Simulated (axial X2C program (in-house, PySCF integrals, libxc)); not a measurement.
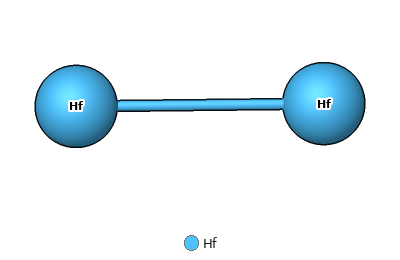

Figure 1. The molecule at the reference distance of 2.630 Å.

## Relativistic diatomic calculation, with input and output: Hf₂

System: Hf₂, single determinant with Ω = 2.
Method: HF, two-component X2C with atomic mean-field Coulomb and Gaunt terms, Hf dyall-cv3z (cores contracted) (axial X2C program (in-house, PySCF integrals, libxc)).

Input:
```
{"zs": [72, 72], "q": 0, "bas": ["dyall-cv3z", "dyall-cv3z"], "levels": ["PBE0", "HF", "PBE50"], "cc": true, "r0": 3.04, "thr": -2.0, "nmax": 110, "npts": 10, "nst": 2, "ntry": 8}
```

The line is the task of a batch: nuclear charges, charge, bases, the levels to run, a first guess of the distance and further settings. This report covers HF with spin-orbit coupling. The log is that of the reference distance 2.63 Å.

Hardware: 1 thread of Arm Neoverse V1, 24 GiB of memory available, shared host.

Launched within a batch (the task file carries these settings):
```bash
python <driver script> task.json out
```

Log:
```
two-component X2C + atomic mean field  HF
basis functions 370  fitting functions 1828  grid points 5804
iter        total energy     max residual
   1     -30142.680606354     8.50e-01
   2     -30142.765426902     3.58e-02
   3     -30142.764956769     4.95e-02
   4     -30142.778090688     3.08e-03
   5     -30142.779512515     2.38e-03
   6     -30142.780799912     1.92e-03
   7     -30142.781781756     1.76e-03
   8     -30142.782526081     1.33e-03
   9     -30142.783510748     1.33e-03
  10     -30142.784648157     1.32e-03
  11     -30142.785215996     1.36e-03
  12     -30142.785959807     1.24e-03
  13     -30142.786519064     9.75e-04
  14     -30142.786834504     6.61e-04
  15     -30142.787000207     3.10e-04
  16     -30142.787056578     2.10e-04
  17     -30142.787082011     1.71e-04
  18     -30142.787089375     1.24e-04
  19     -30142.787091842     9.45e-05
  20     -30142.787094185     6.68e-05
  21     -30142.787094767     6.12e-05
  22     -30142.787095957     4.66e-05
  23     -30142.787096947     3.88e-05
  24     -30142.787097032     3.33e-05
  25     -30142.787097354     3.93e-05
  26     -30142.787097417     3.66e-05
  27     -30142.787097465     1.81e-05
  28     -30142.787097503     9.44e-06
  29     -30142.787097513     7.06e-06
  30     -30142.787097522     5.60e-06
  31     -30142.787097525     7.58e-06
  32     -30142.787097527     3.75e-06
  33     -30142.787097528     2.00e-06
converged
one-electron -43447.71643054  Coulomb 12902.96433612  exact exchange -615.67624178  xc functional 0.00000000  nuclear repulsion 1043.06260890  atomic mean-field constant -25.42137023
correlated 24  virtual 436  natural virtual 104  E(MP2) -0.627680992  MP2 remainder -0.097678002
iter   CCSD correlation   residual
   1     -0.518479505   2.29e-01
   2     -0.536040398   1.28e-01
   3     -0.547300549   7.92e-02
   4     -0.549125070   4.08e-02
   5     -0.551457153   2.44e-02
   6     -0.552365408   1.14e-02
   7     -0.552577373   5.78e-03
   8     -0.552696890   2.92e-03
   9     -0.552666023   1.59e-03
  10     -0.552698988   8.01e-04
  11     -0.552693771   4.64e-04
  12     -0.552702656   2.40e-04
  13     -0.552700666   1.41e-04
  14     -0.552699251   8.47e-05
  15     -0.552697749   4.86e-05
  16     -0.552696288   2.96e-05
  17     -0.552695518   1.74e-05
  18     -0.552695235   1.03e-05
  19     -0.552694856   6.28e-06
  20     -0.552694849   3.48e-06
(T) -0.03060537806461711  T1 0.0896  D1 0.2296  max T2 0.061
```

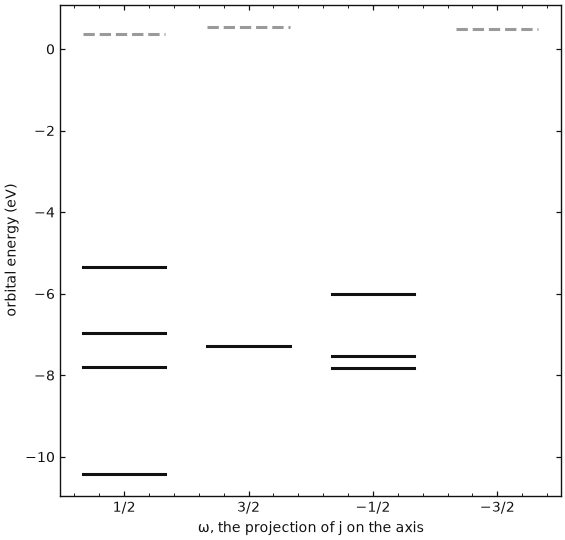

Figure 2. Orbital energies near the frontier at 2.63 Å, filled (solid) and empty (dashed). The highest filled spinor (1/2; 21 % Hf p, 21 % Hf p) lies at −5.34 eV, the lowest empty one (1/2; 47 % Hf p, 47 % Hf p) at 0.37 eV.

Outcome:

- outcome: 1 of 5 points not converged
- wall time: 62 s
- peak memory: 2.5 GiB

What went wrong:

1 of the 5 points of the curve did not converge at the level reported and have no energy. The SCF at the reference distance, whose log is shown, did converge. The curve is incomplete. Hartree–Fock lacks correlation, so it usually binds too weakly.
